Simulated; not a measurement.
# States layer by layer in 1T-TiTe₂ bilayer

The density of states of 1T-TiTe₂ bilayer, projected onto the atoms of each layer (PBE-D3(BJ), 12 × 12 k-points in the plane). Symbols along the top name the layers, the dashed line is the Fermi level. The brightest or darkest 1 % of values share one colour.

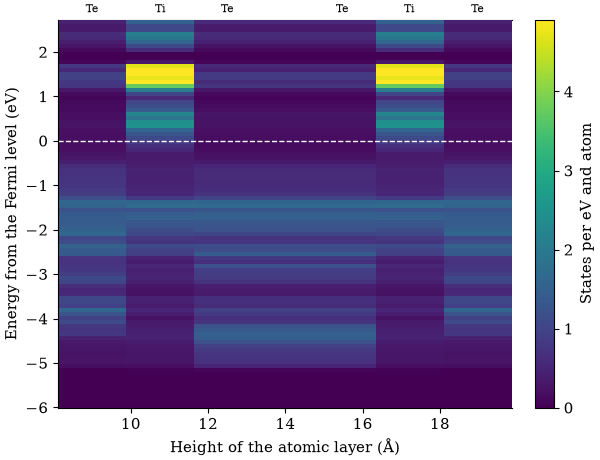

Within 1 eV of the Fermi level the Ti layers at 10.8 and 17.2 Å have the most states, 1.02 per eV and atom, and the Te layers at 12.5 and 15.5 Å the fewest, 0.28. Only some of the empty bands were computed, so the map stops below the last of them and may lack states near its top. Spin–orbit coupling is left out.

Cost of the run (SCF, bands and DOS, PBE-D3(BJ), TiTe2, 6 atoms, k-mesh 12×12×1, cutoff 420 eV): 21 s of wall time on 4 threads of Intel Xeon Platinum 8488C (Sapphire Rapids), shared host.
